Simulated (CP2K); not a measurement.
**BH2ClO (SMILES OBCl) at PM3**

What is the vertical singlet–triplet gap of BH2ClO at PM3? 

The calculation is run with CP2K 2026.2.

5 further runs of the same task are left out: 2 that didn't finish, 3 set aside as unsound or not needed.

## Step 1: The structure to begin with

The species is BH2ClO (5 atoms), meant as a singlet with charge 0. As SMILES, `OBCl`. Geometry: relaxed at PBE0-D4/def2-TZVP. This is one conformer, not always the lowest.

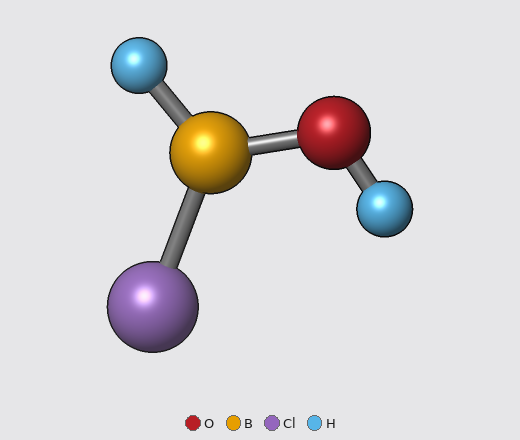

Viewed from a chosen angle; oxygen red, boron amber, chlorine purple, hydrogen blue.

## Step 2: A single-point energy at PM3

The input, gas.inp:

```
&FORCE_EVAL
  METHOD QS
  &DFT
    CHARGE 0
    MULTIPLICITY 1
    &QS
      METHOD PM3
      EPS_DEFAULT 1.0E-10
      &SE
        &COULOMB
          CUTOFF [angstrom] 50
          RC_RANGE [angstrom] 0
        &END COULOMB
        &EXCHANGE
          CUTOFF [angstrom] 50
          RC_RANGE [angstrom] 0
        &END EXCHANGE
      &END SE
    &END QS
    &POISSON
      PERIODIC NONE
      POISSON_SOLVER ANALYTIC
    &END POISSON
    &SCF
      SCF_GUESS ATOMIC
      EPS_SCF 1.0E-06
      MAX_SCF 50
      &OT ON
        MINIMIZER CG
        PRECONDITIONER FULL_SINGLE_INVERSE
      &END OT
      &OUTER_SCF
        EPS_SCF 1.0E-06
        MAX_SCF 5
      &END OUTER_SCF
    &END SCF
    &PRINT
      &MOMENTS
        PERIODIC F
        REFERENCE COM
        MAX_MOMENT 1
      &END MOMENTS
      &MO_CUBES
        NLUMO 3
        NHOMO -1
        WRITE_CUBE F
      &END MO_CUBES
      &HIRSHFELD OFF
      &END HIRSHFELD
    &END PRINT
  &END DFT
  &SUBSYS
    &CELL
      ABC [angstrom] 10.7 10.3 9
      PERIODIC NONE
    &END CELL
    &COORD
      O     -0.863300    -0.618600    -0.002900
      B      0.379000    -0.137200     0.137900
      Cl     0.788600     1.496000    -0.395300
      H     -1.477700     0.001200    -0.409700
      H      1.223300    -0.815100     0.628600
    &END COORD
    &TOPOLOGY
      &CENTER_COORDINATES
      &END CENTER_COORDINATES
    &END TOPOLOGY
  &END SUBSYS
&END FORCE_EVAL

&GLOBAL
  PROJECT_NAME gas
  RUN_TYPE ENERGY
  PRINT_LEVEL MEDIUM
&END GLOBAL
```

On the command line:

```bash
$ OMP_NUM_THREADS=1 cp2k.psmp gas.inp > gas.out
```

Log:

```text
CP2K| version string:                                       CP2K version 2026.2
[...]
 GLOBAL| Method name                                                        CP2K
[...]
 GLOBAL| Run type                                                         ENERGY
[...]
                             - Atoms:                                          5
[...]
                             - Spherical basis functions:                     14
[...]
 Number of electrons:                                                         18
[...]
     1 OT CG       0.80E-01    0.0     0.44062124       -23.4774161918 -2.35E+01
[...]
    47 OT CG       0.66E-01    0.0     0.00000095       -25.7957027096 -1.42E-11
  *** SCF run converged in    47 steps ***
  Core-core repulsion energy [eV]:                            730.14702671954035
  Core Hamiltonian energy [eV]:                             -1103.92963900089967
  Two-electron integral energy [eV]:                         -656.30831200088107
  Electronic energy [eV]:                                   -1432.08379500134038
  Total energy [eV]:                                         -701.93676828179991
  Atomic reference energy [eV]:                               697.03669850126585
  Heat of formation [kcal/mol]:                              -112.99830250648377
[...]
 SE_DIPOLE| Moment [Debye]          1.25672033       0.97277526      -0.04875388
 SE_DIPOLE| Derivative [a.u.]       0.00000000       0.00000000       0.00000000
 *** WARNING in qs_scf_post_se.F:140 :: Printing of MO cube files not ***
 *** implemented for Semi-Empirical method.                           ***
 ENERGY| Total FORCE_EVAL ( QS ) energy [hartree]            -25.795702709646488
[...]
```

It took 0.56 s on 1 thread of Arm Neoverse V2, shared host.

## Step 3: The triplet at the same level

Changes to gas.inp since step 2:

```diff
@@ -1,6 +1,6 @@
 &FORCE_EVAL
-  METHOD QS
+  METHOD QUICKSTEP
   &DFT
-    CHARGE 0
-    MULTIPLICITY 1
+    MULTIPLICITY 3
+    UNRESTRICTED_KOHN_SHAM T
     &QS
@@ -27,3 +27,3 @@
       MAX_SCF 50
-      &OT ON
+      &OT
         MINIMIZER CG
@@ -53,3 +53,3 @@
     &CELL
-      ABC [angstrom] 10.7 10.3 9
+      ABC 10.7 10.3 9
       PERIODIC NONE
@@ -71,3 +71,3 @@
 &GLOBAL
-  PROJECT_NAME gas
+  PROJECT gas
   RUN_TYPE ENERGY
```

On the command line:

```bash
$ OMP_NUM_THREADS=1 cp2k.psmp -i gas.inp > gas.out 2>&1
```

Log:

```text
CP2K| version string:                                       CP2K version 2026.2
[...]
 GLOBAL| Method name                                                        CP2K
[...]
 GLOBAL| Run type                                                         ENERGY
[...]
                             - Atoms:                                          5
[...]
                             - Spherical basis functions:                     14
[...]
 Number of electrons:                                                         10
[...]
     1 OT CG       0.80E-01    0.0     0.23914188       -23.3401432478 -2.33E+01
[...]
    29 OT CG       0.40E+00    0.0     0.00000064       -25.6464451742 -6.17E-11
  *** SCF run converged in    29 steps ***
  Core-core repulsion energy [eV]:                            730.14702671954035
  Core Hamiltonian energy [eV]:                             -1070.87318237131285
  Two-electron integral energy [eV]:                         -714.29821708058273
  Electronic energy [eV]:                                   -1428.02229091160416
  Total energy [eV]:                                         -697.87526419206392
  Atomic reference energy [eV]:                               697.03669850126585
  Heat of formation [kcal/mol]:                               -19.33778575496736
[...]
 SE_DIPOLE| Moment [Debye]          0.34382565      -3.75260512       1.56641077
 SE_DIPOLE| Derivative [a.u.]       0.00000000       0.00000000       0.00000000
 *** WARNING in qs_scf_post_se.F:140 :: Printing of MO cube files not ***
 *** implemented for Semi-Empirical method.                           ***
 ENERGY| Total FORCE_EVAL ( QS ) energy [hartree]            -25.646445174228734
[...]
```

Wall time 1.3 s (1 thread of Arm Neoverse V2, shared host).

## Step 4: Results

At PM3:

| quantity | value |
| --- | --- |
| singlet: total energy | -25.79570 Eh |
| singlet: dipole moment | 1.59 D |
| singlet: heat of formation | -113.0 kcal/mol |
| triplet: total energy | -25.64645 Eh |
| triplet: dipole moment | 4.08 D |
| triplet: heat of formation | -19.3 kcal/mol |
| vertical energy of the triplet above the singlet | 4.062 eV |

What this shows: At this shape the triplet lies 4.06 eV (94 kcal/mol) above the singlet.
